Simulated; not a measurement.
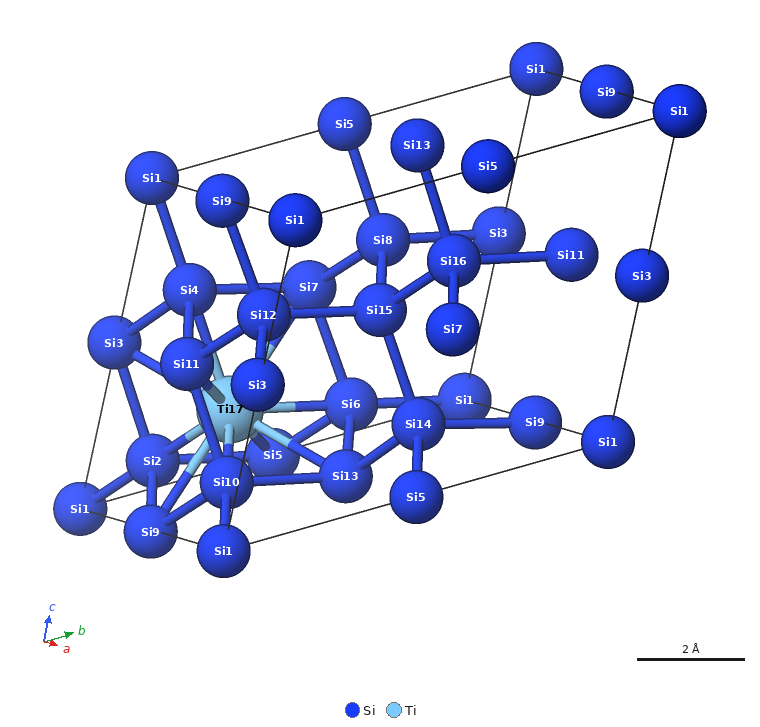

*The input geometry (ball-and-stick view of the cell of the calculation, seen slightly off an axis; atoms are numbered from 1 in the order of the input). An atom can appear more than once, as a periodic image.*

**TiSi₁₆: molecular dynamics (part 1 of 3)**

System: TiSi₁₆ (defect cell, 17 atoms in the cell).
Method: DFT PBE, scalar-relativistic, plane waves, PAW, PAW set soft_1, no spin polarisation.

One setting was made poor on purpose. It belongs to a series of runs on one base structure; here: dynamics from the start. Figures and captions count atoms from 1; the log counts them from 0 in places.

Output:
```
Warning: md: disabling space-group detection — thermal motion breaks the input geometry's symmetry, so no spatial operation reduces the k-mesh or symmetrises the density; time reversal is kept, so that k and −k are solved as one point where they differ and the mesh holds both, and exact exchange and, on two spinor components, a DFT+U term hold to it where the run has them: on two components no moment then forms, and a state that bears one, which a typed moment (crystal.atoms[].spin; refused beside efield: under a hybrid functional) reaches, can lie lower, under hf by electronvolts; crystal.symmetry.detect: false (a key that needs symmetry detection or time reversal refuses this as the deck is read) with time_reversal: false beside it drops time reversal too
Engine: dft, aarch64-unknown-linux-gnu
Pseudopotentials: kind: paw
Pseudopotential: Si, paw, valence charge 4, recommended cutoff 420 eV (normal), [file]
Pseudopotential: Ti, paw, valence charge 12, recommended cutoff 420 eV (normal), [file]
Functional definition: PBE
  parameter kappa = 0.804
  parameter beta = 0.06672455060314922
  exchange = pbe_x(kappa = kappa, mu = beta*pi^2/3)
  correlation = pbe_c(beta = beta)
Crystal: 17 atoms, lattice volume = 320.206 Å³
Basis set: ecut = 420 eV, 6231 PW (Γ), exchange–correlation on 108×108×108 points (8 copies of the dense FFT grid, shifted against one another)
Bands: 55, of which v1, the nominal top of the filled ones, is band 38 counted from 1 (37 counted from 0)
Symmetry: 1 space group operations
k-points: 8
Non-local potential: Si, projectors of the file, l = 0: 2, l = 1: 2, l = 2: 1
Non-local potential: Ti, projectors of the file, l = 0: 3, l = 1: 2, l = 2: 3, l = 3: 1
PAW form: soft (Blöchl's): semilocal exchange-correlation on the pseudo side does not see the compensation charge
PAW one-centre angular grid: Si, 110 points (default); XC on 64 Gauss nodes
PAW one-centre angular grid: Ti, 590 points (default); XC on 64 Gauss nodes
Initial density: superposition of atomic densities (chi_scale 0.1, normalization cell, long waves kept (reshape's long-wave potential 0.02 eV rms))
Initial wavefunctions: pseudopotential atomic-orbital guess
Functional: x = pbe(κ = 0.804, μ = 0.2195149727645171), c = pbe(β = 0.06672455060314922)
SCF iter   1: F=—  HF=-12676.480748 eV  |F-HF|=—  |Δ(HF+E_count)|=         —  Δρ=9.23e-2  dr2=7.21e1  ethr=3.10e-3  ⟨swp⟩=8.2  Hψ=2364  notcnv=0  defer=30
preconditioner: auto → Kerker (q_TF=auto, 2.147 Å⁻¹)  [metal: Δε(μ)=0.127 eV  Ē_g=7.553 eV  σ=0.050 eV  W_gap=0.43  n_scr=58 (ndim 8)  ℏωp=17.1 eV  f_vac=0.000  D(μ)=18.09/eV (n_scr^D=168)]
SCF iter   2: F=—  HF=-12672.183581 eV  |F-HF|=—  |Δ(HF+E_count)|=    4.30e0  Δρ=4.29e-2  dr2=1.72e1  ethr=3.10e-3  ⟨swp⟩=4.1  Hψ=985  notcnv=0  defer=46
preconditioner: auto → Resta (q_TF=auto, 2.147 Å⁻¹)  ε∞=6.1  [insulator: Δε(μ)=0.219 eV  Ē_g=7.560 eV  σ=0.050 eV  W_gap=0.52  n_scr=58 (ndim 8)  ℏωp=17.1 eV  f_vac=0.000  D(μ)=15.49/eV (n_scr^D=136)  ε∞_Penn≈6.1]
SCF iter   3: F=—  HF=-12670.292213 eV  |F-HF|=—  |Δ(HF+E_count)|=    1.89e0  Δρ=7.97e-3  dr2=3.04e-1  ethr=3.10e-3  ⟨swp⟩=3.4  Hψ=795  notcnv=0  defer=46
SCF iter   4: F=—  HF=-12670.268816 eV  |F-HF|=—  |Δ(HF+E_count)|=   2.34e-2  Δρ=2.59e-3  dr2=3.82e-2  ethr=4.00e-4  ⟨swp⟩=4.6  Hψ=729  notcnv=0  defer=27
SCF iter   5: F=—  HF=-12670.275426 eV  |F-HF|=—  |Δ(HF+E_count)|=   6.61e-3  Δρ=5.44e-4  dr2=9.01e-4  ethr=5.02e-5  ⟨swp⟩=2.9  Hψ=750  notcnv=0  defer=27
SCF iter   6: F=—  HF=-12670.276485 eV  |F-HF|=—  |Δ(HF+E_count)|=   1.06e-3  Δρ=8.44e-5  dr2=2.74e-5  ethr=1.19e-6  ⟨swp⟩=2.0  Hψ=690  notcnv=0  defer=27
SCF iter   7: F=—  HF=-12670.276489 eV  |F-HF|=—  |Δ(HF+E_count)|=   3.68e-6  Δρ=2.69e-5  dr2=3.31e-6  ethr=3.61e-8  ⟨swp⟩=2.0  Hψ=701  notcnv=0  defer=27
SCF iter   8: F=—  HF=-12670.276457 eV  |F-HF|=—  |Δ(HF+E_count)|=   3.17e-5  Δρ=9.32e-6  dr2=4.54e-7  ethr=4.35e-9  ⟨swp⟩=2.1  Hψ=694  notcnv=0  defer=27
SCF iter   9: F=—  HF=-12670.276457 eV  |F-HF|=—  |Δ(HF+E_count)|=   7.93e-8  Δρ=2.26e-6  dr2=1.96e-8  ethr=5.97e-10  ⟨swp⟩=2.0  Hψ=641  notcnv=0  defer=27
SCF iter  10: F=-12670.276457 eV  HF=-12670.276457 eV  |F-HF|=3.62e-10  |Δ(HF+E_count)|=   2.23e-9  Δρ=4.04e-7  dr2=3.84e-10  ethr=2.24e-11  ⟨swp⟩=4.5  Hψ=1354  notcnv=0
SCF 1 converged in 10 iterations: F = -12670.276457 eV  dr2 = 3.84e-10
  greatest PAW one-centre occupation: 0.999 electrons in one spin orbital (limit 2), on the Ti atom at site 16 (counted from 0), in its partial waves of l = 0
md step     0: t =     0.00 fs  T =  1200.0 K  F+E_penalty+E_count = -12670.27645701 eV  E_kin = 2.481792 eV  conserved = -12667.79466503 eV  (10 SCF iters)
Initial density: handed on by an earlier stage of this run
Initial wavefunctions: those handed on with the density
iter 1 solved again at ethr=8.15e-4 eV; its pass at ethr=3.10e-3 eV (dr2=6.19e-1 eV) is discarded
SCF iter   1: F=—  HF=-12669.746220 eV  |F-HF|=—  |Δ(HF+E_count)|=         —  Δρ=9.29e-3  dr2=6.35e-1  ethr=8.15e-4  ⟨swp⟩=3.4  Hψ=2828  notcnv=0  defer=1
preconditioner: auto → Kerker (q_TF=auto, 2.147 Å⁻¹)  [metal: Δε(μ)=0.014 eV  Ē_g=7.547 eV  σ=0.050 eV  W_gap=0.07  n_scr=58 (ndim 8)  ℏωp=17.1 eV  f_vac=0.000  D(μ)=12.60/eV (n_scr^D=112)]
SCF iter   2: F=—  HF=-12669.685572 eV  |F-HF|=—  |Δ(HF+E_count)|=   6.06e-2  Δρ=4.94e-3  dr2=1.76e-1  ethr=8.15e-4  ⟨swp⟩=1.6  Hψ=461  notcnv=0
SCF iter   3: F=—  HF=-12669.662353 eV  |F-HF|=—  |Δ(HF+E_count)|=   2.32e-2  Δρ=4.61e-4  dr2=7.72e-4  ethr=2.32e-4  ⟨swp⟩=5.1  Hψ=829  notcnv=0
SCF iter   4: F=—  HF=-12669.662558 eV  |F-HF|=—  |Δ(HF+E_count)|=   2.05e-4  Δρ=1.48e-4  dr2=1.20e-4  ethr=1.02e-6  ⟨swp⟩=2.2  Hψ=766  notcnv=0
SCF iter   5: F=—  HF=-12669.662555 eV  |F-HF|=—  |Δ(HF+E_count)|=   3.38e-6  Δρ=3.74e-5  dr2=1.37e-5  ethr=1.57e-7  ⟨swp⟩=2.1  Hψ=690  notcnv=0
SCF iter   6: F=—  HF=-12669.662502 eV  |F-HF|=—  |Δ(HF+E_count)|=   5.26e-5  Δρ=1.56e-5  dr2=1.85e-6  ethr=1.80e-8  ⟨swp⟩=2.2  Hψ=752  notcnv=0
SCF iter   7: F=—  HF=-12669.662502 eV  |F-HF|=—  |Δ(HF+E_count)|=   1.99e-7  Δρ=3.91e-6  dr2=7.09e-8  ethr=2.43e-9  ⟨swp⟩=2.6  Hψ=761  notcnv=0
SCF iter   8: F=-12669.662502 eV  HF=-12669.662502 eV  |F-HF|=1.26e-9  |Δ(HF+E_count)|=   1.73e-8  Δρ=1.20e-6  dr2=6.19e-9  ethr=2.24e-11  ⟨swp⟩=4.9  Hψ=1384  notcnv=0
SCF 2 converged in 8 iterations: F = -12669.662502 eV  dr2 = 6.19e-9
md step     1: t =     8.00 fs  T =   931.9 K  F+E_penalty+E_count = -12669.66250220 eV  E_kin = 1.927321 eV  conserved = -12667.73518088 eV  (8 SCF iters)
[... from here on the SCF iterations and repeated set-up lines of each step are left out, up to the last step ...]
md step     2: t =    16.00 fs  T =   489.8 K  F+E_penalty+E_count = -12668.65802155 eV  E_kin = 1.012888 eV  conserved = -12667.64513356 eV  (8 SCF iters)
md step     3: t =    24.00 fs  T =   424.4 K  F+E_penalty+E_count = -12668.54286607 eV  E_kin = 0.877785 eV  conserved = -12667.66508092 eV  (8 SCF iters)
md step     4: t =    32.00 fs  T =   647.3 K  F+E_penalty+E_count = -12669.07469941 eV  E_kin = 1.338686 eV  conserved = -12667.73601374 eV  (8 SCF iters)
md step     5: t =    40.00 fs  T =   720.4 K  F+E_penalty+E_count = -12669.22901923 eV  E_kin = 1.489891 eV  conserved = -12667.73912776 eV  (8 SCF iters)
md step     6: t =    48.00 fs  T =   586.4 K  F+E_penalty+E_count = -12668.91205152 eV  E_kin = 1.212822 eV  conserved = -12667.69922967 eV  (7 SCF iters)
md step     7: t =    56.00 fs  T =   499.6 K  F+E_penalty+E_count = -12668.71652264 eV  E_kin = 1.033192 eV  conserved = -12667.68333101 eV  (7 SCF iters)
md step     8: t =    64.00 fs  T =   543.3 K  F+E_penalty+E_count = -12668.84706428 eV  E_kin = 1.123654 eV  conserved = -12667.72341004 eV  (7 SCF iters)
md step     9: t =    72.00 fs  T =   511.3 K  F+E_penalty+E_count = -12668.77725584 eV  E_kin = 1.057399 eV  conserved = -12667.71985729 eV  (7 SCF iters)
md step    10: t =    80.00 fs  T =   399.6 K  F+E_penalty+E_count = -12668.51001124 eV  E_kin = 0.826466 eV  conserved = -12667.68354489 eV  (8 SCF iters)
md step    11: t =    88.00 fs  T =   402.0 K  F+E_penalty+E_count = -12668.51946980 eV  E_kin = 0.831341 eV  conserved = -12667.68812917 eV  (7 SCF iters)
md step    12: t =    96.00 fs  T =   498.2 K  F+E_penalty+E_count = -12668.74834852 eV  E_kin = 1.030427 eV  conserved = -12667.71792114 eV  (7 SCF iters)
md step    13: t =   104.00 fs  T =   509.6 K  F+E_penalty+E_count = -12668.77478105 eV  E_kin = 1.054008 eV  conserved = -12667.72077348 eV  (7 SCF iters)
md step    14: t =   112.00 fs  T =   415.5 K  F+E_penalty+E_count = -12668.55050493 eV  E_kin = 0.859370 eV  conserved = -12667.69113494 eV  (7 SCF iters)
md step    15: t =   120.00 fs  T =   397.5 K  F+E_penalty+E_count = -12668.50262432 eV  E_kin = 0.822188 eV  conserved = -12667.68043639 eV  (7 SCF iters)
md step    16: t =   128.00 fs  T =   541.5 K  F+E_penalty+E_count = -12668.81522560 eV  E_kin = 1.119992 eV  conserved = -12667.69523348 eV  (7 SCF iters)
md step    17: t =   136.00 fs  T =   742.9 K  F+E_penalty+E_count = -12669.26039646 eV  E_kin = 1.536404 eV  conserved = -12667.72399226 eV  (7 SCF iters)
md step    18: t =   144.00 fs  T =   807.7 K  F+E_penalty+E_count = -12669.41145293 eV  E_kin = 1.670531 eV  conserved = -12667.74092196 eV  (7 SCF iters)
md step    19: t =   152.00 fs  T =   659.7 K  F+E_penalty+E_count = -12669.07550348 eV  E_kin = 1.364341 eV  conserved = -12667.71116246 eV  (7 SCF iters)
md step    20: t =   160.00 fs  T =   506.6 K  F+E_penalty+E_count = -12668.72473431 eV  E_kin = 1.047806 eV  conserved = -12667.67692818 eV  (8 SCF iters)
md step    21: t =   168.00 fs  T =   539.0 K  F+E_penalty+E_count = -12668.82405611 eV  E_kin = 1.114757 eV  conserved = -12667.70929956 eV  (8 SCF iters)
md step    22: t =   176.00 fs  T =   595.1 K  F+E_penalty+E_count = -12668.95993708 eV  E_kin = 1.230750 eV  conserved = -12667.72918687 eV  (7 SCF iters)
md step    23: t =   184.00 fs  T =   586.3 K  F+E_penalty+E_count = -12668.89963600 eV  E_kin = 1.212620 eV  conserved = -12667.68701589 eV  (7 SCF iters)
md step    24: t =   192.00 fs  T =   669.6 K  F+E_penalty+E_count = -12669.10211986 eV  E_kin = 1.384793 eV  conserved = -12667.71732677 eV  (7 SCF iters)
md step    25: t =   200.00 fs  T =   725.2 K  F+E_penalty+E_count = -12669.23065627 eV  E_kin = 1.499917 eV  conserved = -12667.73073892 eV  (7 SCF iters)
md step    26: t =   208.00 fs  T =   654.7 K  F+E_penalty+E_count = -12669.06170496 eV  E_kin = 1.354052 eV  conserved = -12667.70765287 eV  (8 SCF iters)
md step    27: t =   216.00 fs  T =   585.1 K  F+E_penalty+E_count = -12668.90712587 eV  E_kin = 1.210095 eV  conserved = -12667.69703037 eV  (7 SCF iters)
md step    28: t =   224.00 fs  T =   593.1 K  F+E_penalty+E_count = -12668.93389191 eV  E_kin = 1.226658 eV  conserved = -12667.70723370 eV  (8 SCF iters)
md step    29: t =   232.00 fs  T =   616.4 K  F+E_penalty+E_count = -12668.99481307 eV  E_kin = 1.274713 eV  conserved = -12667.72009965 eV  (7 SCF iters)
md step    30: t =   240.00 fs  T =   576.7 K  F+E_penalty+E_count = -12668.90544815 eV  E_kin = 1.192628 eV  conserved = -12667.71281976 eV  (8 SCF iters)
md step    31: t =   248.00 fs  T =   526.5 K  F+E_penalty+E_count = -12668.77882143 eV  E_kin = 1.088881 eV  conserved = -12667.68994071 eV  (7 SCF iters)
md step    32: t =   256.00 fs  T =   584.0 K  F+E_penalty+E_count = -12668.91318697 eV  E_kin = 1.207800 eV  conserved = -12667.70538709 eV  (8 SCF iters)
md step    33: t =   264.00 fs  T =   645.9 K  F+E_penalty+E_count = -12669.07551553 eV  E_kin = 1.335925 eV  conserved = -12667.73959049 eV  (7 SCF iters)
md step    34: t =   272.00 fs  T =   554.8 K  F+E_penalty+E_count = -12668.85284025 eV  E_kin = 1.147444 eV  conserved = -12667.70539580 eV  (7 SCF iters)
md step    35: t =   280.00 fs  T =   503.7 K  F+E_penalty+E_count = -12668.71966995 eV  E_kin = 1.041786 eV  conserved = -12667.67788376 eV  (7 SCF iters)
md step    36: t =   288.00 fs  T =   627.2 K  F+E_penalty+E_count = -12669.02322913 eV  E_kin = 1.297080 eV  conserved = -12667.72614922 eV  (7 SCF iters)
md step    37: t =   296.00 fs  T =   677.2 K  F+E_penalty+E_count = -12669.14337369 eV  E_kin = 1.400602 eV  conserved = -12667.74277142 eV  (7 SCF iters)
md step    38: t =   304.00 fs  T =   554.8 K  F+E_penalty+E_count = -12668.85122264 eV  E_kin = 1.147436 eV  conserved = -12667.70378693 eV  (7 SCF iters)
md step    39: t =   312.00 fs  T =   470.0 K  F+E_penalty+E_count = -12668.66675211 eV  E_kin = 0.972033 eV  conserved = -12667.69471913 eV  (7 SCF iters)
md step    40: t =   320.00 fs  T =   499.6 K  F+E_penalty+E_count = -12668.74797817 eV  E_kin = 1.033299 eV  conserved = -12667.71467913 eV  (8 SCF iters)
md step    41: t =   328.00 fs  T =   564.0 K  F+E_penalty+E_count = -12668.86708599 eV  E_kin = 1.166542 eV  conserved = -12667.70054377 eV  (8 SCF iters)
md step    42: t =   336.00 fs  T =   653.5 K  F+E_penalty+E_count = -12669.07992635 eV  E_kin = 1.351603 eV  conserved = -12667.72832357 eV  (7 SCF iters)
md step    43: t =   344.00 fs  T =   639.6 K  F+E_penalty+E_count = -12669.04513657 eV  E_kin = 1.322889 eV  conserved = -12667.72224796 eV  (7 SCF iters)
md step    44: t =   352.00 fs  T =   533.8 K  F+E_penalty+E_count = -12668.79372744 eV  E_kin = 1.103969 eV  conserved = -12667.68975801 eV  (7 SCF iters)
md step    45: t =   360.00 fs  T =   520.5 K  F+E_penalty+E_count = -12668.76831446 eV  E_kin = 1.076454 eV  conserved = -12667.69186055 eV  (7 SCF iters)
md step    46: t =   368.00 fs  T =   593.0 K  F+E_penalty+E_count = -12668.95025334 eV  E_kin = 1.226353 eV  conserved = -12667.72390068 eV  (7 SCF iters)
md step    47: t =   376.00 fs  T =   562.8 K  F+E_penalty+E_count = -12668.89506433 eV  E_kin = 1.163939 eV  conserved = -12667.73112579 eV  (7 SCF iters)
md step    48: t =   384.00 fs  T =   450.3 K  F+E_penalty+E_count = -12668.60412041 eV  E_kin = 0.931350 eV  conserved = -12667.67277022 eV  (7 SCF iters)
md step    49: t =   392.00 fs  T =   508.9 K  F+E_penalty+E_count = -12668.76260406 eV  E_kin = 1.052442 eV  conserved = -12667.71016244 eV  (8 SCF iters)
md step    50: t =   400.00 fs  T =   601.5 K  F+E_penalty+E_count = -12668.97120156 eV  E_kin = 1.244081 eV  conserved = -12667.72712059 eV  (8 SCF iters)
md step    51: t =   408.00 fs  T =   574.8 K  F+E_penalty+E_count = -12668.89570993 eV  E_kin = 1.188699 eV  conserved = -12667.70701114 eV  (7 SCF iters)
md step    52: t =   416.00 fs  T =   518.9 K  F+E_penalty+E_count = -12668.76957369 eV  E_kin = 1.073226 eV  conserved = -12667.69634785 eV  (7 SCF iters)
md step    53: t =   424.00 fs  T =   518.6 K  F+E_penalty+E_count = -12668.76603025 eV  E_kin = 1.072497 eV  conserved = -12667.69353314 eV  (7 SCF iters)
md step    54: t =   432.00 fs  T =   594.8 K  F+E_penalty+E_count = -12668.93477963 eV  E_kin = 1.230230 eV  conserved = -12667.70454940 eV  (8 SCF iters)
md step    55: t =   440.00 fs  T =   691.8 K  F+E_penalty+E_count = -12669.15365402 eV  E_kin = 1.430736 eV  conserved = -12667.72291767 eV  (7 SCF iters)
md step    56: t =   448.00 fs  T =   696.9 K  F+E_penalty+E_count = -12669.18143115 eV  E_kin = 1.441243 eV  conserved = -12667.74018803 eV  (8 SCF iters)
md step    57: t =   456.00 fs  T =   594.1 K  F+E_penalty+E_count = -12668.91807174 eV  E_kin = 1.228634 eV  conserved = -12667.68943799 eV  (7 SCF iters)
md step    58: t =   464.00 fs  T =   616.2 K  F+E_penalty+E_count = -12668.98834025 eV  E_kin = 1.274298 eV  conserved = -12667.71404224 eV  (8 SCF iters)
md step    59: t =   472.00 fs  T =   679.9 K  F+E_penalty+E_count = -12669.13348604 eV  E_kin = 1.406219 eV  conserved = -12667.72726733 eV  (8 SCF iters)
md step    60: t =   480.00 fs  T =   666.5 K  F+E_penalty+E_count = -12669.07871458 eV  E_kin = 1.378377 eV  conserved = -12667.70033795 eV  (7 SCF iters)
md step    61: t =   488.00 fs  T =   675.9 K  F+E_penalty+E_count = -12669.11537368 eV  E_kin = 1.397923 eV  conserved = -12667.71745059 eV  (8 SCF iters)
md step    62: t =   496.00 fs  T =   630.7 K  F+E_penalty+E_count = -12669.03682145 eV  E_kin = 1.304465 eV  conserved = -12667.73235692 eV  (7 SCF iters)
md step    63: t =   504.00 fs  T =   508.7 K  F+E_penalty+E_count = -12668.73771919 eV  E_kin = 1.052105 eV  conserved = -12667.68561439 eV  (7 SCF iters)
```

The PBE dynamics run behind this (17 atoms in its input) took 14 min of wall time on one thread of Arm Neoverse V2, with a peak memory of 0.64 GiB. The command was `dft run input.yaml --threads 1 --pin off --max-ram 3072MiB --backend cpu --events-out ev --progress --plain --runs-dir out`. The host was shared, so the time is rough. The program was a development build.
